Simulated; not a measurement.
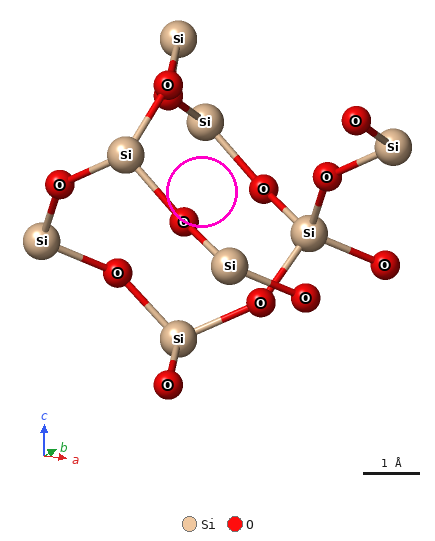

Perfect SiO2. The picture is a ball-and-stick view of the atoms within 3.8 Å of one point, seen slightly off an axis.

Method: DFT, PBEsol, PAW, plane waves. Settings: plane-wave cutoff 420 eV; k-point mesh 1 × 1 × 1; mesh shifted by (0.25, 0.25, 0.25); no spin polarisation. Fermi-Dirac smearing of 0.01 eV. A uniform background neutralises the charged cell. The axes drawn are those of the host's conventional cell.

An extra lithium atom is put between the host's atoms (an interstitial) at the ringed place, in charge state +1. The supercell has 72 sites, and the atoms are relaxed at the host's cell.

Q: How do the neighbours respond?

A: The Li atom starts with 6 O at 2.28 to 2.39 Å, 2 Si at 2.47 to 2.48 Å around its place and ends with 4 O at 1.96 to 1.98 Å. Of the host's atoms, an oxygen atom moves furthest from its site, by 0.12 Å. The Li atom itself moves 1.96 Å from where it was put.

The relaxed defect, seen from the same direction:

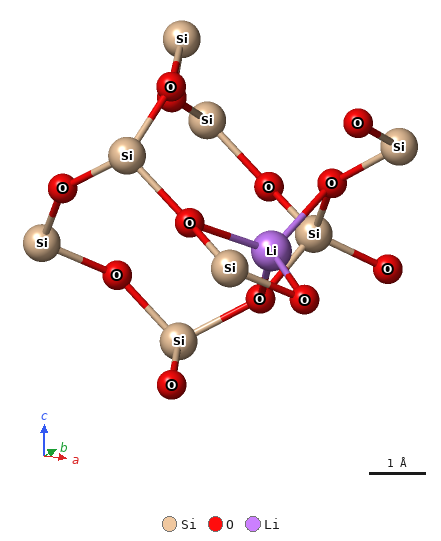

Limits of the set-up: the cell is charged, on a uniform background, and energies carry no finite-size correction.

Run time: a run of the calculation behind this (73 atoms in its input, 3 SCF iterations) took 2.3 min of wall time on 7 threads of Arm Neoverse V2. Launch command: `dft run in.yaml --threads 7 --pin off --max-ram 13300MiB --runs-dir r --events-out ev --progress --plain`. The machine was shared, so the time is rough. The program was a development build.
